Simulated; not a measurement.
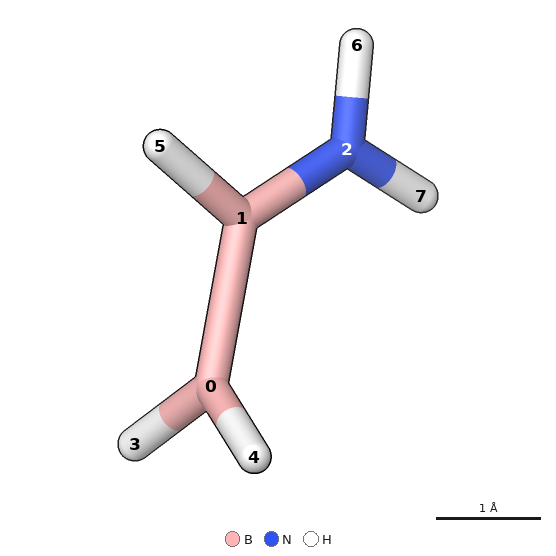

Starting geometry of the run. Atoms are numbered from 0, in the order of the input.

Input file:

```yaml
crystal:
  periodic: [false, false, false]
  atoms:
    - {symbol: B, position_ang: [-0.976598, 0.621552, -0.787242]}
    - {symbol: B, position_ang: [0.368185, 0.270682, 0.127282]}
    - {symbol: N, position_ang: [0.742642, -0.937158, 0.706065]}
    - {symbol: H, position_ang: [-0.968130, 0.562038, -1.986741]}
    - {symbol: H, position_ang: [-1.985868, 1.054416, -0.301026]}
    - {symbol: H, position_ang: [1.118642, 1.203067, 0.308266]}
    - {symbol: H, position_ang: [1.584201, -1.045497, 1.245921]}
    - {symbol: H, position_ang: [0.209127, -1.786200, 0.631775]}
basis:
  gaussian: {orbitals: "6-31G*"}
hamiltonian: {xc: {name: PBE}, dispersion: d3bjatm}
md: {timestep: 0.5 fs, n_steps: 30, ensemble: nve, temperature: 500, initial_velocities: maxwell_boltzmann, seed: 845}
```

Command:

```sh
dft run in.yaml --threads 2 --pin off --events-out ev --progress --plain --max-ram 4352MiB
```

What the program printed (its end):

```
mean field -2919.02530861 eV, -107.2722015048 hartree, gradient 2.2e-5 eV, S^2 0.000000; 1 other end points of the search recorded, 0 dependent functions left out
the calculation of the forces begins
reference -2919.02533460 eV, -107.2722024601 hartree; 11, 11 occupied and 44, 44 virtual orbitals, 690 factors
md step    30: t =    15.00 fs  T =   321.4 K  F+E_penalty+E_count = -2919.12549470 eV  E_kin = 0.249264 eV  conserved = -2918.87623089 eV  (26 SCF iters)
Total energy: -2919.12552069 eV, -107.2758842311 hartree
Atom 0 at    -1.010804     0.620015    -0.826311 Å, force     0.605353     0.602848     0.691694 eV/Å
Atom 1 at     0.373213     0.279777     0.146065 Å, force     0.168351    -0.086707    -0.436880 eV/Å
Atom 2 at     0.765836    -0.955771     0.717568 Å, force    -0.425730    -0.539013     0.356616 eV/Å
Atom 3 at    -1.001230     0.761742    -2.032020 Å, force     0.113754    -0.310413     0.050661 eV/Å
Atom 4 at    -2.024444     1.050884    -0.317101 Å, force    -0.104197    -0.180508     0.014105 eV/Å
Atom 5 at     1.195895     1.213069     0.311972 Å, force    -0.510353    -0.452301    -0.195112 eV/Å
Atom 6 at     1.677757    -1.087299     1.207490 Å, force    -1.025083     0.022549    -0.317529 eV/Å
Atom 7 at     0.100600    -1.772985     0.785552 Å, force     1.177905     0.943546    -0.163555 eV/Å
Dipole moment:     0.129999    -0.413069     0.238045 e Å
```

The run converged.

The run behind this (8 atoms in its input) took 21 s on 2 threads of Arm Neoverse V1. The host was shared, so the time is rough. The program was a development build.
